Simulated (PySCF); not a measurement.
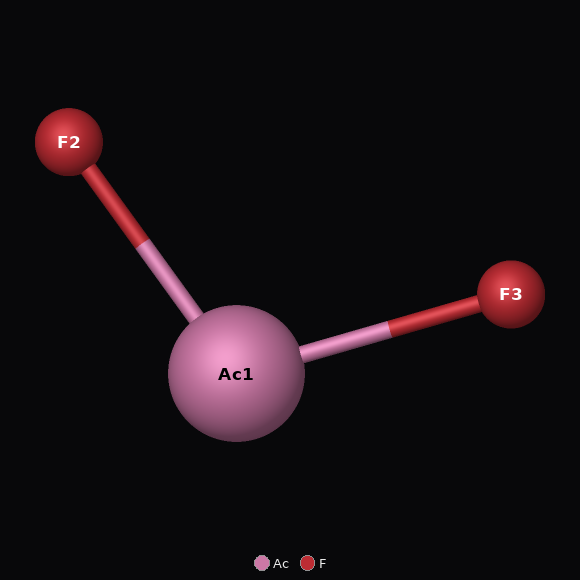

State: charge +1, singlet. Harmonic vibrations computed with RKS-based PBE, Ac Stuttgart RSC 1997 with ECP60, F def2-SVP; scalar-relativistic core potentials; density fitting (PySCF 2.14.0) at a stationary point of the same level.

**How many imaginary frequencies does it have?**

A minimum: no imaginary frequency, and the lowest mode lies at 98 cm⁻¹.

**List the wavenumbers.**

3 modes: 98, 585, 598 cm⁻¹.

The search tried a few shapes and spins; others may lie lower.

The PySCF run behind this (3 atoms in its input) took 34 s (wall time) on 4 threads (processor not recorded).
